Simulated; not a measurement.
# AlH (SMILES [AlH]): r2SCAN/3-21G

Aim: the electronic atomisation energy of AlH at r2SCAN/3-21G, from 3 runs. 

The calculation is run with an electronic-structure code.

45 further runs of the same task are left out: 45 set aside as unsound or not needed.

## Step 1: The molecule

The species is AlH (2 atoms), meant as a singlet with charge 0. As SMILES, `[AlH]`. The coordinates come from a PBE0-D4/def2-TZVP relaxation.

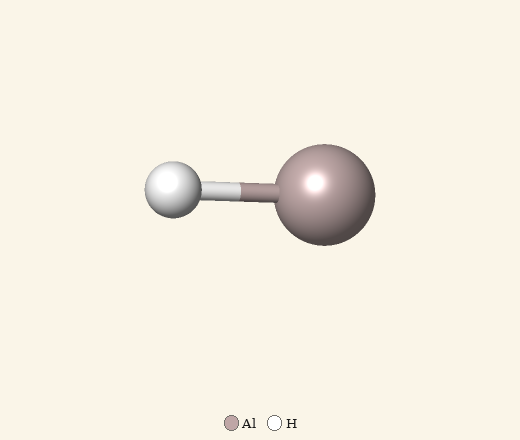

Viewed from a chosen angle; aluminium light grey, hydrogen white.

## Step 2: A single-point energy at r2SCAN/3-21G

The input, molecule.yaml:

```yaml
crystal:
  periodic: [false, false, false]
  atoms:
    - {symbol: Al, position_ang: [-0.000000, 0.000000, -0.025640]}
    - {symbol: H, position_ang: [0.000000, -0.000000, 1.639110]}
basis:
  gaussian: {orbitals: 3-21G.json}
hamiltonian: {xc: {name: r2SCAN}}
accuracy: high
```

The basis set 3-21G is read from a file made from the Basis Set Exchange's data (not shown).

Launch:

```sh
dft run molecule.yaml --threads 1 --pin off --max-ram 3480MiB --events-out events.jsonl --progress --plain --runs-dir runs
```

The log of the run:

```text
Warning: RAYON_NUM_THREADS=1 ignored (pool sized by the plan → 1); use --threads N
Functional definition: r2SCAN
  name "r2SCAN"
  parameter k0 = 0.174
  parameter k1 = 0.065
  parameter a1 = 4.9479
  exchange = r2scan_x(k0 = k0, k1 = k1, a1 = a1)
  correlation = r2scan_c
280 factors; integrals over basis functions are off by at most 2.6e-9 eV
mean field evaluation 1: about -6573.2722 eV, gradient 7.8e0 eV
mean field evaluation 2: about -6573.3893 eV, gradient 5.3e0 eV
mean field evaluation 4: about -6573.5529 eV, gradient 5.5e-1 eV
mean field evaluation 8: about -6573.5517 eV, gradient 2.3e-3 eV
mean field evaluation 16: about -6573.5517 eV, gradient 3.8e-8 eV
mean field -6573.55167763 eV, -241.5735684396 hartree, gradient 2.9e-8 eV, S^2 0.000000; 0 other end points of the search recorded, 0 dependent functions left out
reference -6573.55167819 eV, -241.5735684601 hartree; 7, 7 occupied and 8, 8 virtual orbitals, 280 factors
Total energy: -6573.55167819 eV, -241.5735684601 hartree
```

Wall time 1.1 s (1 thread of Arm Neoverse V2, shared host); peak memory 0.096 GiB.

## Step 3: The Al atom at the same level

The input, run.yaml:

```yaml
basis:
  gaussian:
    orbitals: 3-21G.json
crystal:
  periodic: [false, false, false]
  atoms:
    - {symbol: Al, position_ang: [0.000000, 0.000000, 0.000000]}
accuracy: high
hamiltonian:
  xc: r2scan
magnetization:
  spin_polarized: true
  initial_magnetization: 1
```

The basis set 3-21G is read from a file made from the Basis Set Exchange's data (not shown).

Run the same way, it converges to -240.97177 Eh (log not shown).

## Step 4: The H atom

The input, run.yaml:

```yaml
crystal:
  periodic: [false, false, false]
  atoms:
    - {symbol: H, position_ang: [0.000000, 0.000000, 0.000000]}
basis:
  gaussian:
    orbitals: 3-21G.json
magnetization:
  spin_polarized: true
  initial_magnetization: 1
hamiltonian:
  xc: r2scan
accuracy: high
```

The basis set 3-21G is read from a file made from the Basis Set Exchange's data (not shown).

Run the same way, it converges to -0.49563 Eh (log not shown).

## Step 5: Results

At r2SCAN/3-21G:

| quantity | value |
| --- | --- |
| molecule: total energy | -241.57357 Eh |
| Al atom: total energy | -240.97177 Eh |
| Al atom: ⟨S²⟩ | 0.750 |
| H atom: total energy | -0.49563 Eh |
| H atom: ⟨S²⟩ | 0.750 |
| electronic atomisation energy | 2.889 eV |

In words: Taking the molecule apart into free atoms costs 2.89 eV (67 kcal/mol), before zero-point energy and without spin-orbit coupling. The basis has no polarisation functions, which makes bonds too weak.
